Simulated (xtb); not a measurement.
# Geometry relaxation of C3H8GeS (part 1 of 2)

The run: geometry relaxation of C3H8GeS. Method and program: GFN1-xTB (xtb 6.7.1).

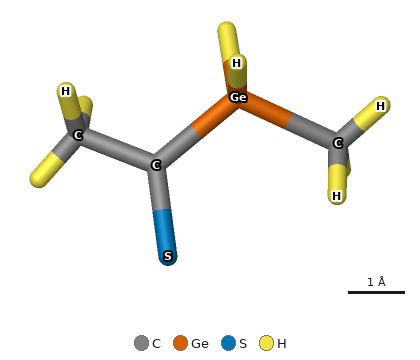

Fig. 1: The input geometry (stick view, seen at a tilt). Sticks mark near contacts.

### The input (start.xyz)
```
13
start
C     -1.575000     1.727490     0.082320
Ge     0.007190     0.618030     0.629770
C      0.542290    -0.667620    -0.679840
C      1.263310    -1.954650    -0.232250
S      0.224820    -0.414010    -2.299350
H     -1.763450     2.486090     0.791340
H     -2.432720     1.126970    -0.187430
H     -1.282860     2.109460    -0.953030
H      1.083570     1.472260     0.995230
H     -0.261570    -0.055020     1.929560
H      1.471220    -2.586190    -1.064610
H      0.678300    -2.426290     0.451100
H      2.151710    -1.577470     0.352340
```

### File .CHRG
```
0
```

### File .UHF
```
0
```

Launched with:
```bash
xtb start.xyz --gfn 1 --opt sloppy | tee out.txt
```

### Output
```
* xtb version 6.7.1
   ID    Z sym.   atoms
    1    6 C      1, 3, 4
    2   32 Ge     2
    3   16 S      5
    4    1 H      6-13

           -------------------------------------------------
          |                Calculation Setup                |
           -------------------------------------------------

          program call               : xtb start.xyz --gfn 1 --opt sloppy
          coordinate file            : start.xyz
          omp threads                :                     1

           -------------------------------------------------
          |                 G F N 1 - x T B                 |
           -------------------------------------------------

      * Hamiltonian:
        H0-scaling (s, p, d)           1.850000    2.250000    2.000000
        zeta-weighting                 0.000000
      * Dispersion:
        s8                             2.400000
        a1                             0.630000
        a2                             5.000000
        s9                             0.000000
      * Repulsion:
        kExp                           1.500000
        rExp                           1.000000
      * Coulomb:
        alpha                          2.000000
        third order                    atomic
        anisotropic                    false
      * Halogen bond correction:
        rad-scale                      1.300000
        damping                        0.440000

          ...................................................
          :                      SETUP                      :
          :.................................................:
          :  # basis functions                  48          :
          :  # atomic orbitals                  46          :
          :  # shells                           28          :
          :  # electrons                        30          :
          :  # halogen bonds                     0          :
          :  max. iterations                   250          :
          :  Hamiltonian                  GFN1-xTB          :
          :  restarted?                      false          :
          :  GBSA solvation                  false          :
          :  PC potential                    false          :
          :  electronic temp.          300.0000000     K    :
          :  accuracy                    1.0000000          :
          :  -> integral cutoff          0.2500000E+02      :
          :  -> integral neglect         0.1000000E-07      :
          :  -> SCF convergence          0.1000000E-05 Eh   :
          :  -> wf. convergence          0.2000000E-04 e    :
          :  Broyden damping             0.4000000          :
          :  net charge                          0          :
          :  unpaired electrons                  0          :
          ...................................................

 iter      E             dE          RMSdq      gap      omega  full diag
   1    -16.0607807 -0.160608E+02  0.690E+00    2.22       0.0  T
   2    -16.0802288 -0.194480E-01  0.442E+00    1.73       1.0  T
   3    -15.9141745  0.166054E+00  0.337E+00    2.59       1.0  T
   4    -16.1293668 -0.215192E+00  0.541E-01    1.96       1.0  T
   5    -16.1322298 -0.286301E-02  0.214E-01    2.00       1.0  T
   6    -16.1335336 -0.130380E-02  0.752E-02    1.96       1.0  T
   7    -16.1336110 -0.773955E-04  0.278E-02    1.97       1.0  T
   8    -16.1336204 -0.940257E-05  0.711E-03    1.96       3.9  T
   9    -16.1336211 -0.692709E-06  0.367E-03    1.97       7.5  T
  10    -16.1336212 -0.156327E-06  0.220E-03    1.97      12.6  T
  11    -16.1336213 -0.102429E-06  0.756E-04    1.97      36.7  T
  12    -16.1336213 -0.128100E-07  0.484E-06    1.97    5734.8  T
  13    -16.1336213 -0.817124E-13  0.254E-06    1.97   10921.0  T

   *** convergence criteria satisfied after 13 iterations ***

         #    Occupation            Energy/Eh            Energy/eV
      -------------------------------------------------------------
         1        2.0000           -0.8558045             -23.2876
       ...           ...                  ...                  ...
         9        2.0000           -0.5188193             -14.1178
        10        2.0000           -0.5130918             -13.9619
        11        2.0000           -0.4756045             -12.9419
        12        2.0000           -0.4693492             -12.7716
        13        2.0000           -0.4573827             -12.4460
        14        2.0000           -0.4504047             -12.2561
        15        2.0000           -0.3970172             -10.8034 (HOMO)
        16                         -0.3247864              -8.8379 (LUMO)
        17                         -0.1929535              -5.2505
        18                         -0.1801650              -4.9025
        19                         -0.1703124              -4.6344
        20                         -0.1601371              -4.3576
       ...                                ...                  ...
        46                          0.6978713              18.9900
      -------------------------------------------------------------
                  HL-Gap            0.0722309 Eh            1.9655 eV
             Fermi-level           -0.3609018 Eh           -9.8206 eV

 SCC (total)                   0 d,  0 h,  0 min,  0.017 sec
 SCC setup                      ...        0 min,  0.000 sec (  0.816%)
 Dispersion                     ...        0 min,  0.000 sec (  0.318%)
 classical contributions        ...        0 min,  0.000 sec (  0.155%)
 integral evaluation            ...        0 min,  0.004 sec ( 22.978%)
 iterations                     ...        0 min,  0.005 sec ( 30.404%)
 molecular gradient             ...        0 min,  0.007 sec ( 44.042%)
 printout                       ...        0 min,  0.000 sec (  1.226%)

         :::::::::::::::::::::::::::::::::::::::::::::::::::::
         ::                     SUMMARY                     ::
         :::::::::::::::::::::::::::::::::::::::::::::::::::::
         :: total energy             -15.955813128610 Eh    ::
         :: gradient norm              0.141814575974 Eh/a0 ::
         :: HOMO-LUMO gap              1.965501653714 eV    ::
         ::.................................................::
         :: SCC energy               -16.133621347703 Eh    ::
         :: -> electrostatic           0.017580977840 Eh    ::
         :: repulsion energy           0.182960764001 Eh    ::
         :: dispersion energy         -0.005152544909 Eh    ::
         :: halogen bond corr.         0.000000000000 Eh    ::
         :: add. restraining           0.000000000000 Eh    ::
         :: total charge               0.000000000000 e     ::
         :::::::::::::::::::::::::::::::::::::::::::::::::::::

      -----------------------------------------------------------
     |                   =====================                   |
     |                        A N C O P T                        |
     |                   =====================                   |
     |               Approximate Normal Coordinate               |
     |                Rational Function Optimizer                |
      -----------------------------------------------------------
      -----------------------------------------------------------
     |                   =====================                   |
     |                        A N C O P T                        |
     |                   =====================                   |
     |               Approximate Normal Coordinate               |
     |                Rational Function Optimizer                |
      -----------------------------------------------------------

          ...................................................
          :                      SETUP                      :
          :.................................................:
          :   optimization level            sloppy          :
          :   max. optcycles                   200          :
          :   ANC micro-cycles                  20          :
          :   degrees of freedom                33          :
          :.................................................:
          :   RF solver                   davidson          :
          :   write xtbopt.log                true          :
          :   linear?                        false          :
          :   energy convergence         0.1000000E-03 Eh   :
          :   grad. convergence          0.6000000E-02 Eh/α :
          :   maxmium RF displ.          1.0000000          :
          :   Hlow (freq-cutoff)         0.1000000E-01      :
          :   Hmax (freq-cutoff)         5.0000000          :
          :   S6 in model hess.         20.0000000          :
          ...................................................

generating ANC from exact Hessian ...
Using Lindh-Hessian (1995)
 Shifting diagonal of input Hessian by    8.9632464058764967E-003
 Lowest  eigenvalues of input Hessian
    0.000000    0.000000    0.000000    0.000000    0.000000    0.000000
    0.010000    0.011485    0.011888    0.014010    0.016388    0.017668
    0.022100    0.023773    0.027830    0.030249    0.032617    0.038098
 Highest eigenvalues
    0.968059    0.992074    1.199115    1.211423    1.312254    1.455065

........................................................................
.............................. CYCLE    1 ..............................
........................................................................

 iter      E             dE          RMSdq      gap      omega  full diag
   1    -16.1336213 -0.161336E+02  0.725E-07    1.97       0.0  T
   2    -16.1336213  0.461853E-13  0.721E-07    1.97   38463.8  T
   3    -16.1336213 -0.461853E-13  0.181E-07    1.97  100000.0  T
     SCC iter.                  ...        0 min,  0.002 sec
     gradient                   ...        0 min,  0.007 sec
 * total energy  :   -15.9558131 Eh     change       -0.1527667E-12 Eh
   gradient norm :     0.1418145 Eh/α   predicted     0.0000000E+00 (-100.00%)
   displ. norm   :     0.2865363 α      lambda       -0.2465269E-01
   maximum displ.:     0.1412091 α      in ANC's #10, #17, #16, ...

........................................................................
.............................. CYCLE    2 ..............................
........................................................................

 iter      E             dE          RMSdq      gap      omega  full diag
   1    -16.1386862 -0.161387E+02  0.959E-02    2.02       0.0  T
   2    -16.1387075 -0.212977E-04  0.532E-02    2.02       1.0  T
   3    -16.1387039  0.359908E-05  0.308E-02    2.03       1.0  T
   4    -16.1387122 -0.830753E-05  0.931E-03    2.02       3.0  T
   5    -16.1387126 -0.361103E-06  0.457E-03    2.02       6.1  T
   6    -16.1387130 -0.422899E-06  0.148E-03    2.02      18.7  T
   7    -16.1387130 -0.508659E-07  0.358E-04    2.02      77.4  T
   8    -16.1387130 -0.263036E-09  0.656E-05    2.02     422.7  T
   9    -16.1387130 -0.820677E-11  0.111E-05    2.02    2505.2  T
     SCC iter.                  ...        0 min,  0.003 sec
     gradient                   ...        0 min,  0.007 sec
 * total energy  :   -15.9716469 Eh     change       -0.1583375E-01 Eh
   gradient norm :     0.0468654 Eh/α   predicted    -0.1333838E-01 ( -15.76%)
   displ. norm   :     0.1714189 α      lambda       -0.4219453E-02
   maximum displ.:     0.0914416 α      in ANC's #9, #6, #17, ...

........................................................................
.............................. CYCLE    3 ..............................
........................................................................

 iter      E             dE          RMSdq      gap      omega  full diag
   1    -16.1427763 -0.161428E+02  0.465E-02    2.07       0.0  T
   2    -16.1427809 -0.464561E-05  0.334E-02    2.06       1.0  T
   3    -16.1427856 -0.466893E-05  0.183E-02    2.07       1.5  T
   4    -16.1427859 -0.308518E-06  0.518E-03    2.07       5.4  T
   5    -16.1427864 -0.545036E-06  0.275E-03    2.07      10.1  T
   6    -16.1427866 -0.198094E-06  0.564E-04    2.07      49.2  T
   7    -16.1427866 -0.201278E-08  0.817E-05    2.07     339.6  T
   8    -16.1427866 -0.150280E-10  0.156E-05    2.07    1778.9  T
     SCC iter.                  ...        0 min,  0.003 sec
     gradient                   ...        0 min,  0.008 sec
 * total energy  :   -15.9737478 Eh     change       -0.2100916E-02 Eh
   gradient norm :     0.0053165 Eh/α   predicted    -0.2171721E-02 (   3.37%)
   displ. norm   :     0.0979522 α      lambda       -0.3125081E-03
   maximum displ.:     0.0485665 α      in ANC's #8, #7, #9, ...

........................................................................
.............................. CYCLE    4 ..............................
........................................................................

 iter      E             dE          RMSdq      gap      omega  full diag
   1    -16.1417944 -0.161418E+02  0.141E-02    2.07       0.0  T
   2    -16.1417954 -0.109327E-05  0.737E-03    2.07       3.8  T
   3    -16.1417954  0.458378E-07  0.491E-03    2.07       5.7  T
   4    -16.1417960 -0.598993E-06  0.214E-03    2.07      13.0  T
   5    -16.1417960 -0.441287E-07  0.103E-03    2.07      26.8  T
   6    -16.1417961 -0.690000E-08  0.229E-04    2.07     121.1  T
   7    -16.1417961 -0.518231E-09  0.400E-05    2.07     693.5  T
   8    -16.1417961 -0.538591E-11  0.773E-06    2.07    3586.4  T
     SCC iter.                  ...        0 min,  0.003 sec
     gradient                   ...        0 min,  0.007 sec
 * total energy  :   -15.9738433 Eh     change       -0.9545966E-04 Eh
   gradient norm :     0.0032420 Eh/α   predicted    -0.1577539E-03 (  65.26%)
   displ. norm   :     0.0354575 α      lambda       -0.6730125E-04
   maximum displ.:     0.0176782 α      in ANC's #9, #8, #6, ...

   *** GEOMETRY OPTIMIZATION CONVERGED AFTER 4 ITERATIONS ***

------------------------------------------------------------------------
 total energy gain   :        -0.0180301 Eh      -11.3141 kcal/mol
 total RMSD          :         0.1225328 a0        0.0648 Å
 total power (kW/mol):       -11.8345202 (step) -814.9793 (real)
------------------------------------------------------------------------

 ANCopt (total)                0 d,  0 h,  0 min,  0.058 sec
 optimizer setup                ...        0 min,  0.000 sec (  0.117%)
 model hessian                  ...        0 min,  0.001 sec (  1.584%)
 ANC generation                 ...        0 min,  0.000 sec (  0.411%)
 coordinate transformation      ...        0 min,  0.000 sec (  0.063%)
 single point calculation       ...        0 min,  0.056 sec ( 96.118%)
 optimization log               ...        0 min,  0.000 sec (  0.540%)
 hessian update                 ...        0 min,  0.000 sec (  0.047%)
 rational function              ...        0 min,  0.000 sec (  0.799%)

================
 final structure:
================
```

Run time: the xtb run behind this (13 atoms in its input) took 0.12 s (wall time) on one thread of Intel Xeon at 2.7 GHz. The host was shared with other jobs, which can slow a run.
